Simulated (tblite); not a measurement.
# Molecular dynamics of Si3NH9O (part 1 of 2)

The run: molecular dynamics of Si3NH9O. Method and program: GFN2-xTB Langevin dynamics, gas phase (tblite 0.8.0).

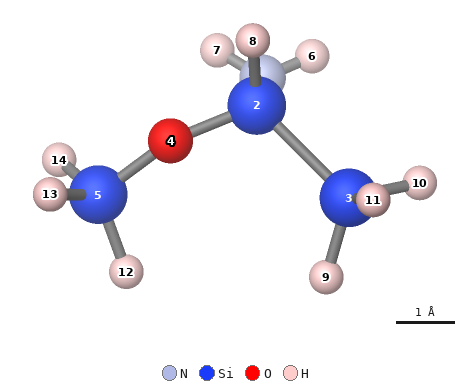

Figure 1. The structure as given in the input (ball-and-stick view, seen at a tilt; atoms are numbered from 1 in the order of the input). Bond lengths as drawn: H–N 1.01 Å, H–Si 1.46 to 1.47 Å, N–Si 1.73 Å, O–Si 1.61 to 1.63 Å and Si–Si 2.30 Å.

**Input file**
```
{"job": {"kind": "md", "xc": "GFN2-xTB", "basis": "xTB", "temperature": 400, "steps": 2000, "every": 50}, "charge": 0, "multiplicity": 1}
N     -0.626800    -0.924181     1.619924
Si    -0.420987     0.518870     0.694436
Si    -1.924352     0.472617    -1.039074
O      1.111847     0.473747     0.139485
Si     2.385606    -0.216499    -0.568450
H     -1.520921    -1.128358     2.033726
H      0.113539    -1.211082     2.241442
H     -0.355627     1.747963     1.506209
H     -1.486338    -0.252313    -2.238197
H     -3.202031    -0.138952    -0.645493
H     -2.272844     1.822869    -1.501251
H      1.942354    -0.903470    -1.781874
H      3.278226     0.902467    -0.860005
H      2.977650    -1.164153     0.376955
```

The first line tells a small driver script what to run in tblite; the rest is the geometry in Å.

Run on 1 CPU thread, shared host.

Command:
```bash
OMP_NUM_THREADS=1 python <driver script> task.json out
```

**What the program printed**
```
t/fs     T/K      E/eV
    0.0   309.9   -459.40218
   25.0   221.0   -459.07131
   50.0   277.9   -458.98620
   75.0   282.6   -459.01833
  100.0   420.8   -458.96798
  125.0   393.3   -458.85413
  150.0   292.7   -458.71116
  175.0   321.6   -458.44512
  200.0   318.0   -458.70339
  225.0   459.2   -458.83417
  250.0   550.3   -458.91009
  275.0   383.4   -458.77986
  300.0   411.3   -458.88074
  325.0   427.2   -458.84383
  350.0   463.8   -458.88908
  375.0   349.2   -458.90940
  400.0   353.4   -458.79430
  425.0   442.9   -458.84464
  450.0   435.1   -458.88998
  475.0   420.7   -458.85335
  500.0   361.3   -458.95799
  525.0   401.6   -459.00604
  550.0   273.9   -458.93800
  575.0   332.0   -458.96645
  600.0   294.5   -458.82636
  625.0   306.3   -458.99335
  650.0   458.8   -458.90200
  675.0   439.0   -458.87843
  700.0   403.5   -458.59091
  725.0   491.5   -458.68111
  750.0   381.7   -458.43786
  775.0   338.0   -458.72420
  800.0   426.4   -458.77817
  825.0   409.8   -458.65434
  850.0   249.4   -458.65414
  875.0   353.8   -458.77851
  900.0   199.8   -458.77493
  925.0   188.3   -458.98479
  950.0   292.9   -458.96588
  975.0   249.1   -458.89663
 1000.0   360.7   -459.03375
```

**Trajectory as extended XYZ (Å, eV, eV/Å), 33 of the 41 frames kept, from step=0 to step=40**
```
14
Properties=species:S:1:pos:R:3:forces:R:3 step=0 time_fs=0.0 energy=-459.40218 temperature=309.9
N    -0.6268   -0.9242    1.6199    0.0023   0.0034  -0.0018
Si   -0.4210    0.5189    0.6944   -0.0008  -0.0054   0.0041
Si   -1.9244    0.4726   -1.0391    0.0006   0.0018   0.0031
O     1.1118    0.4737    0.1395   -0.0021  -0.0017  -0.0003
Si    2.3856   -0.2165   -0.5684    0.0049   0.0033  -0.0016
H    -1.5209   -1.1284    2.0337    0.0009   0.0013  -0.0032
H     0.1135   -1.2111    2.2414    0.0007  -0.0007   0.0009
H    -0.3556    1.7480    1.5062   -0.0011   0.0015   0.0001
H    -1.4863   -0.2523   -2.2382    0.0004  -0.0037  -0.0028
H    -3.2020   -0.1390   -0.6455   -0.0005   0.0006   0.0003
H    -2.2728    1.8229   -1.5013    0.0002   0.0016  -0.0012
H     1.9424   -0.9035   -1.7819   -0.0023   0.0009   0.0007
H     3.2782    0.9025   -0.8600   -0.0031  -0.0036   0.0020
H     2.9776   -1.1642    0.3770   -0.0004   0.0008  -0.0004
14
Properties=species:S:1:pos:R:3:forces:R:3 step=1 time_fs=25.0 energy=-459.07131 temperature=221.0
N    -0.6852   -0.8815    1.6652    0.8541  -1.7101   0.7417
Si   -0.4681    0.4952    0.6696    0.9144   0.6015  -0.0005
Si   -1.9516    0.5270   -1.0711   -0.1195  -1.1289   0.6369
O     1.1578    0.5010    0.2048   -0.9558  -0.1985   0.1499
Si    2.3770   -0.2630   -0.5549    0.1997   0.6311   1.4558
H    -1.5487   -1.3932    1.8488    0.3756   0.6073  -0.2787
H     0.1095   -1.5185    1.9279   -1.0283   1.1498  -0.4400
H    -0.6497    1.7674    1.4892    0.3947  -0.6024  -0.2639
H    -1.6039   -0.1405   -2.3159    0.0535  -0.0428  -0.2377
H    -3.1103   -0.2603   -0.5193    0.2168   0.3254  -0.3387
H    -2.4133    1.8424   -1.3647   -0.3226   0.7349  -0.2526
H     1.8859   -0.9330   -1.6938   -0.3858  -0.4134  -1.0306
H     3.3905    0.7708   -0.7202   -0.0811   0.1096  -0.2054
H     2.9725   -1.2616    0.3435   -0.1157  -0.0636   0.0637
14
Properties=species:S:1:pos:R:3:forces:R:3 step=2 time_fs=50.0 energy=-458.98620 temperature=277.9
N    -0.7739   -0.8517    1.6132   -0.4454   0.3638  -0.4238
Si   -0.4439    0.5261    0.6613   -0.5350  -0.1981  -0.6485
Si   -2.0359    0.5372   -1.0712   -0.4739  -0.1835  -0.6008
O     1.0870    0.4455    0.1365    0.1113   0.0193  -0.1038
Si    2.3433   -0.3263   -0.4896    0.2732  -0.0578  -0.4760
H    -1.6708   -1.2183    1.7737   -1.3274  -0.0140  -0.0729
H    -0.1779   -1.4807    2.0537    1.6231  -0.6703   0.5851
H    -0.2102    1.6373    1.5433   -0.1995   0.6662   0.3520
H    -1.8581   -0.1085   -2.4399    0.2478   0.0384   0.7684
H    -3.3472   -0.0939   -0.6514    0.5754   0.2331   0.0122
H    -2.4647    1.8534   -1.6053    0.1530   0.0016   0.3865
H     1.9224   -0.8580   -1.7832   -0.1640  -0.4280   0.0030
H     3.2674    0.7195   -0.9578    0.0850  -0.0466   0.5189
H     2.7370   -1.3421    0.5085    0.0763   0.2760  -0.3002
14
Properties=species:S:1:pos:R:3:forces:R:3 step=4 time_fs=100.0 energy=-458.96798 temperature=420.8
N    -0.6446   -0.8202    1.5078    1.8619   0.4985  -1.2614
Si   -0.4163    0.6655    0.5691    0.1964  -3.0629  -0.6184
Si   -2.1354    0.5751   -0.9259   -0.6371  -1.4810   1.3155
O     1.0396    0.3671   -0.1304   -0.0130   0.2895  -0.3483
Si    2.4079   -0.4384   -0.4666   -0.3142   0.7816   0.3655
H    -1.4143   -0.8988    2.0994   -1.0458  -0.2640   0.9943
H     0.1734   -1.3697    1.8192   -0.9100   0.6628  -0.2003
H    -0.1485    1.7349    1.3996    0.3628   1.8267   1.1804
H    -2.3253   -0.6226   -1.7463    0.2674  -0.2470  -0.0797
H    -3.3886    0.4474   -0.0945    0.3735   0.2830  -0.2278
H    -2.3559    1.5672   -1.8749   -0.1853   1.5276  -1.0835
H     2.1538   -1.3123   -1.5742   -0.1017  -0.3339  -0.3939
H     3.4844    0.5228   -0.7469   -0.2034   0.0072  -0.0267
H     2.6473   -1.0796    0.7961    0.3485  -0.4881   0.3843
14
Properties=species:S:1:pos:R:3:forces:R:3 step=5 time_fs=125.0 energy=-458.85413 temperature=393.3
N    -0.4706   -0.8337    1.5486   -0.3958   1.1328   0.2484
Si   -0.3420    0.5892    0.5432   -0.0271   0.1005  -0.1741
Si   -2.2450    0.5716   -0.8828   -0.2309   0.7410  -0.2202
O     1.0776    0.3831   -0.2978   -1.2162   0.3566   0.6844
Si    2.4085   -0.5039   -0.3174    0.1611  -0.8358  -0.3480
H    -1.3392   -0.9761    2.0591    0.5063  -0.1860  -0.2643
H    -0.0720   -1.6634    1.1729    0.0292  -0.5716   0.0228
H    -0.0332    1.8320    1.3957   -0.2309  -0.8232  -0.4442
H    -2.6650   -0.6486   -1.6754    0.1522   0.3384   0.6519
H    -3.4297    1.0679    0.0146    0.8154  -0.5053  -0.7384
H    -2.1578    1.5371   -2.0487   -0.0389  -0.2763   0.6320
H     2.2202   -1.3624   -1.4900   -0.0721  -0.3346   0.0011
H     3.3609    0.4642   -0.8235    0.3993   0.1640   0.4506
H     2.5183   -1.4116    0.8826    0.1485   0.6995  -0.5018
14
Properties=species:S:1:pos:R:3:forces:R:3 step=6 time_fs=150.0 energy=-458.71116 temperature=292.7
N    -0.3279   -0.8421    1.5609   -0.9443  -0.4504   1.1520
Si   -0.3745    0.4739    0.4798    0.4152   0.8242  -0.7307
Si   -2.2914    0.6048   -0.8128    2.4515   0.2599  -1.0156
O     1.0337    0.3599   -0.4403   -0.1611  -0.4870   0.8611
Si    2.4055   -0.5427   -0.2703   -0.7251  -0.4789  -0.0411
H    -1.1329   -0.9858    2.2073    1.0930   0.0123  -0.8870
H     0.0098   -1.7000    1.1683   -0.0829  -0.3644   0.1851
H    -0.2951    1.6130    1.4142    0.2635   0.0072  -0.1397
H    -2.8195   -0.7174   -0.8987   -0.3786  -0.8475  -0.5492
H    -3.2992    1.2500   -0.1178   -1.4771   1.1255   1.0162
H    -1.9848    1.4449   -2.0279   -0.4114  -0.6102   0.3325
H     2.2624   -1.6169   -1.3425    0.2295   0.8146   0.5447
H     3.5689    0.2995   -0.0755    0.0943   0.4230  -0.6234
H     2.5185   -1.2182    1.0359   -0.3666  -0.2284  -0.1049
14
Properties=species:S:1:pos:R:3:forces:R:3 step=8 time_fs=200.0 energy=-458.70339 temperature=318.0
N    -0.2430   -1.0101    1.4661   -0.9521  -1.9163   1.2633
Si   -0.3025    0.4124    0.5194   -0.1056  -0.2324  -0.5993
Si   -2.2783    0.6488   -0.6863    0.8683   0.4001  -0.6292
O     0.9451    0.0255   -0.5478   -0.2395   0.5521   0.9118
Si    2.4265   -0.5137   -0.1683   -0.5754  -0.9807   1.1916
H    -1.0449   -1.4709    1.9738    1.1819   1.0598  -0.8400
H     0.4914   -1.7261    1.3485   -0.6577   0.8669  -0.0120
H    -0.0620    1.5789    1.4192    0.3182  -0.2737  -0.2665
H    -2.9321   -0.6519   -0.6989   -0.2541  -0.1298  -0.2055
H    -3.1941    1.5291    0.0745    0.1265  -0.0574  -0.2874
H    -2.0408    1.1484   -2.1439   -0.4147  -0.3551   1.1345
H     2.6390   -1.4993   -1.1757    0.2879  -0.2171  -0.6924
H     3.2530    0.5995    0.1473    0.4646   0.5830  -0.0960
H     2.5029   -1.3994    1.1364   -0.0482   0.7005  -0.8730
14
Properties=species:S:1:pos:R:3:forces:R:3 step=9 time_fs=225.0 energy=-458.83417 temperature=459.2
N    -0.3668   -1.0821    1.4187    0.1910  -0.3805   0.3480
Si   -0.2925    0.3731    0.5470    0.2703  -0.4754  -1.1053
Si   -2.2427    0.6262   -0.6819    0.2927  -0.5180   0.2624
O     0.9311   -0.1157   -0.4857   -0.7564   0.2699   0.0716
Si    2.4294   -0.6207   -0.2633    0.8293   1.4065  -2.0797
H    -1.0869   -1.5038    1.9315   -1.2465   0.0175   0.7418
H     0.3110   -1.7979    1.2880    0.6722  -0.1240  -0.2490
H     0.4673    1.4176    1.2000   -0.2072   0.4632   0.4642
H    -3.2082   -0.4953   -0.8333    0.3743   0.0532   0.0370
H    -3.0902    1.6480   -0.1507   -0.4396   0.6099   0.5475
H    -1.9620    1.1422   -1.9879    0.1636   0.0774  -0.7700
H     2.7200   -1.2560   -1.5644   -0.1215  -0.1909   0.3869
H     3.2728    0.6179   -0.2801   -0.1920  -0.3692   0.2238
H     2.6490   -1.3273    0.9248    0.1697  -0.8396   1.1207
14
Properties=species:S:1:pos:R:3:forces:R:3 step=10 time_fs=250.0 energy=-458.91009 temperature=550.3
N    -0.6446   -1.2486    1.4257   -0.1353  -0.9836   1.0593
Si   -0.2952    0.2244    0.5911   -0.6821   0.1513   1.2646
Si   -2.1727    0.6286   -0.6589   -0.4612   0.7863  -0.0654
O     0.9153   -0.1695   -0.3619    2.4127  -0.2443  -0.7103
Si    2.5337   -0.6822   -0.4393   -1.9421  -0.1996  -0.0010
H    -1.2318   -1.1838    2.2398   -0.5363   0.4410  -0.0382
H    -0.0920   -2.0693    1.6925    0.3593   0.7249  -0.8812
H     0.0372    1.2787    1.6624    0.0838  -0.4284  -0.6797
H    -3.0045   -0.5658   -0.7613   -0.1299  -0.1196  -0.0288
H    -3.1204    1.6870   -0.0781    0.6132  -0.5915  -0.2260
H    -1.9842    1.0932   -2.0536    0.0311  -0.0703   0.1963
H     2.4754   -1.6047   -1.6058    0.1724   0.4790   0.2441
H     3.3335    0.5460   -0.5232   -0.0818  -0.2957   0.0352
H     2.6587   -1.5487    0.7553    0.2962   0.3506  -0.1689
14
Properties=species:S:1:pos:R:3:forces:R:3 step=11 time_fs=275.0 energy=-458.77986 temperature=383.4
N    -0.9140   -1.3464    1.4733   -0.3014  -0.0231   1.1823
Si   -0.3329    0.0748    0.6074   -0.7474  -0.9007  -0.5395
Si   -2.1377    0.6277   -0.6785    0.8043  -0.3272  -0.8510
O     1.0295   -0.2134   -0.2547    0.6806  -0.6725   0.0249
Si    2.5503   -0.7498   -0.5527   -0.4353  -0.1306   0.9768
H    -1.7322   -1.4703    2.1570    1.5443   0.7446  -1.6091
H    -0.1205   -1.7870    1.9269   -0.1054  -0.2670   0.0197
H     0.1440    1.1921    1.3459    0.3160   0.6816   0.8721
H    -3.0187   -0.5388   -0.7185   -0.2090   0.1187  -0.3153
H    -2.6976    1.5476    0.2512   -0.7865   0.8112   0.3515
H    -1.9435    1.3273   -2.0110   -0.2318  -0.4808   0.7180
H     2.5278   -1.4926   -1.7810   -0.2137  -0.3892  -0.2977
H     3.4481    0.3516   -0.7213    0.2174   0.7591  -0.1038
H     3.1576   -1.4706    0.6205   -0.5321   0.0758  -0.4288
14
Properties=species:S:1:pos:R:3:forces:R:3 step=12 time_fs=300.0 energy=-458.88074 temperature=411.3
N    -0.9095   -1.3631    1.4786    0.3484  -1.2228   0.4309
Si   -0.3668   -0.0075    0.6183    0.0894   1.3957   0.9577
Si   -2.0487    0.6801   -0.7984   -1.0344  -0.3944   1.1541
O     1.0588   -0.3290   -0.0633   -1.3661   0.7179   0.2390
Si    2.4684   -0.8311   -0.5466    0.7731  -0.1964  -1.8203
H    -1.8664   -1.2950    1.6948   -1.1922  -0.1977   0.2826
H    -0.4539   -1.8345    2.2578    0.1348   0.3170  -0.5069
H    -0.0806    0.9963    1.7956    0.0867  -0.2814  -1.0055
H    -3.0673   -0.1776   -1.4274    0.2116  -0.4241   0.1147
H    -3.0372    1.6043   -0.1487    0.5087  -0.1572   0.0682
H    -1.5868    1.3798   -1.9121    0.7182   0.9618  -1.3578
H     2.2547   -1.6234   -1.8006    0.0667   0.3714   0.3319
H     3.3197    0.3357   -0.7744   -0.0399  -0.0266   0.0480
H     2.8604   -1.7205    0.4612    0.6949  -0.8632   1.0632
14
Properties=species:S:1:pos:R:3:forces:R:3 step=14 time_fs=350.0 energy=-458.88908 temperature=463.8
N    -0.9614   -1.5402    1.4530   -1.9841   0.4869  -0.5367
Si   -0.3947   -0.0548    0.6982   -2.1422   0.4889   1.4316
Si   -1.7178    0.7239   -1.0595    0.6344   0.1354   0.2542
O     1.0793   -0.4193    0.2385   -0.0965   0.5972   0.3969
Si    2.3510   -1.0152   -0.4592    2.0995  -0.9768   1.4263
H    -1.9434   -1.6522    1.8262    1.5833   0.3663  -0.7639
H    -0.3404   -1.8295    2.1597    0.6970  -0.5903   0.8340
H    -0.3345    0.9080    1.9411    0.3111  -0.3503  -0.9932
H    -2.5789   -0.3099   -1.6072   -0.0302  -0.2334  -0.2943
H    -2.7123    1.6804   -0.5532    0.1368   0.1350  -0.0123
H    -0.9077    1.3904   -2.1444   -0.4410  -0.3044   0.4089
H     1.9917   -1.6984   -1.6050   -0.6835  -1.0252  -1.7165
H     3.2739    0.0213   -0.8192    0.2987   0.5901   0.0410
H     2.9933   -2.0188    0.5037   -0.3835   0.6806  -0.4759
14
Properties=species:S:1:pos:R:3:forces:R:3 step=15 time_fs=375.0 energy=-458.90940 temperature=349.2
N    -1.0289   -1.5825    1.3868    2.5999  -0.9251  -0.5832
Si   -0.4700   -0.0919    0.6937    1.0055  -0.8415   0.1855
Si   -1.5430    0.6757   -1.1328   -1.1138   0.5112   0.3317
O     1.1345   -0.3135    0.3250   -0.0090  -0.7997  -0.4910
Si    2.3425   -1.0920   -0.4449   -1.2428   0.5612  -1.2239
H    -1.7956   -1.5669    1.9866   -1.1947  -0.0799   0.9494
H    -0.2746   -2.2442    1.7503   -1.4451   1.2503  -0.5875
H    -0.0589    0.9194    1.6058   -0.2276   0.8733   0.9691
H    -2.4372   -0.2099   -1.8619   -0.4338  -0.1497   0.0995
H    -2.2034    2.0260   -0.9307    0.2062  -0.7134  -0.0313
H    -0.5673    0.8760   -2.1242    1.0838   0.4086  -1.0367
H     1.7870   -1.8250   -1.6847    0.3504   0.5504   0.8256
H     3.2178    0.0247   -0.7701    0.1020  -0.0020  -0.1166
H     2.9869   -2.0516    0.3740    0.3189  -0.6439   0.7094
14
Properties=species:S:1:pos:R:3:forces:R:3 step=16 time_fs=400.0 energy=-458.79430 temperature=353.4
N    -0.9823   -1.5667    1.2987   -2.4159   1.7018  -1.6169
Si   -0.3701   -0.0496    0.8052   -0.4351   1.2972  -1.0996
Si   -1.4456    0.6512   -1.2691    1.1500  -0.8992   0.7620
O     1.1815   -0.3157    0.3875    0.3427  -0.1950  -0.0328
Si    2.3371   -1.1520   -0.4299   -0.6230   0.4054   0.7278
H    -1.9139   -1.5333    1.6856    0.0535  -0.2436   0.0003
H    -0.4067   -2.1021    1.8182    2.0406  -2.1722   1.9926
H    -0.3926    0.9891    1.9183    0.2936  -0.4814  -0.4704
H    -2.7062   -0.0860   -1.6183    0.5637   0.3436  -0.0457
H    -1.7105    2.0657   -1.1222   -0.2825   0.3739  -0.1280
H    -0.3088    0.5694   -2.2902   -0.9209  -0.0319   0.3175
H     1.5902   -1.7307   -1.5970    0.5271  -0.1160   0.5699
H     3.1963   -0.0546   -0.9343    0.0023  -0.3965   0.1766
H     2.9265   -1.9876    0.7306   -0.2964   0.4139  -1.1531
14
Properties=species:S:1:pos:R:3:forces:R:3 step=18 time_fs=450.0 energy=-458.88998 temperature=435.1
N    -0.8795   -1.4557    1.2124    0.7914   1.0472  -0.8695
Si   -0.2903    0.1128    0.8417    0.5258   0.1541   0.6498
Si   -1.1489    0.6157   -1.1906   -0.8404   0.5796  -0.5662
O     1.2903   -0.1174    0.4735    0.8074  -0.3217   0.1836
Si    2.3191   -1.1275   -0.3148   -1.8694   0.5763  -1.0591
H    -1.8261   -1.6114    1.1417   -2.4427  -0.1235  -0.4175
H    -0.5751   -2.1171    1.8504    1.3002  -0.9896   1.3568
H    -0.3370    1.0776    2.0453    0.2030  -0.5690  -0.7506
H    -2.3870   -0.1586   -1.4543   -0.0968   0.2397   0.2054
H    -1.4426    2.0990   -1.2477    0.0453  -0.6344  -0.1044
H    -0.4809    0.2647   -2.4515    0.3297   0.1652   0.1107
H     1.4076   -1.7296   -1.3909    0.7040   0.1873   0.5532
H     3.3142   -0.2955   -0.9471    0.2304   0.2692   0.0079
H     2.8425   -2.1530    0.5091    0.3121  -0.5805   0.6997
14
Properties=species:S:1:pos:R:3:forces:R:3 step=19 time_fs=475.0 energy=-458.85335 temperature=420.7
N    -0.8241   -1.4363    1.2179   -0.3740  -1.5570   1.6192
Si   -0.1926    0.1095    0.8230   -1.7054   0.1853  -0.7973
Si   -1.1531    0.6742   -1.2101    0.7664  -0.9057   0.1245
O     1.3672   -0.1424    0.6217    0.4077   0.1204  -0.1590
Si    2.2957   -1.0923   -0.2741    0.8987  -0.6591   0.7783
H    -1.8177   -1.7234    1.3527    1.2083   0.7169  -0.2489
H    -0.2660   -1.9453    1.9513   -0.7587   0.5976  -1.0158
H    -0.1097    1.2115    1.7495   -0.0411   0.2458   0.5465
H    -2.3878    0.0093   -1.7005    0.4412  -0.0325  -0.0034
H    -1.5941    2.0140   -1.0284   -0.2469   1.0233  -0.1388
H     0.0236    0.6095   -2.1635   -0.8158   0.0893   0.1260
H     1.8164   -1.5844   -1.5731   -0.1548  -0.0878   0.3414
H     3.3496   -0.1281   -0.5190    0.4037   0.0012  -0.1414
H     2.6230   -2.0898    0.8369   -0.0291   0.2623  -1.0314
14
Properties=species:S:1:pos:R:3:forces:R:3 step=20 time_fs=500.0 energy=-458.95799 temperature=361.3
N    -0.8600   -1.4281    1.2194    0.5670  -0.6854   0.6017
Si   -0.2487    0.1385    0.8315    1.2307  -0.0262   1.0543
Si   -1.1498    0.7453   -1.1560   -1.7891   0.5232  -0.0266
O     1.4150   -0.1041    0.7459   -0.1993  -0.5010  -0.5448
Si    2.3562   -1.0697   -0.1931    0.3531   0.7193  -0.4037
H    -1.8083   -1.4623    1.5243   -0.5793  -0.0771   0.0009
H    -0.3271   -2.0448    1.8551   -0.2681   0.6234  -0.6347
H    -0.2744    1.0301    2.0531    0.0566  -0.1834  -0.5880
H    -2.2412   -0.2078   -1.6473    0.7139   0.4495   0.2189
H    -1.9339    2.0534   -0.9938    0.3425  -0.6789   0.0594
H    -0.3066    1.1152   -2.2537    0.5200  -0.0911  -0.5183
H     1.5135   -1.5405   -1.2982    0.0345   0.2402  -0.1355
H     3.6007   -0.3022   -0.5967   -0.8974  -0.1165   0.2474
H     2.9058   -2.3190    0.2930   -0.0852  -0.1960   0.6690
```

Time and hardware: the tblite run behind this (14 atoms in its input) took 41 s (wall time) on one thread of Intel Xeon at 2.5 GHz, with a peak memory of 0.18 GiB. The machine was shared with other jobs, which can slow a run.
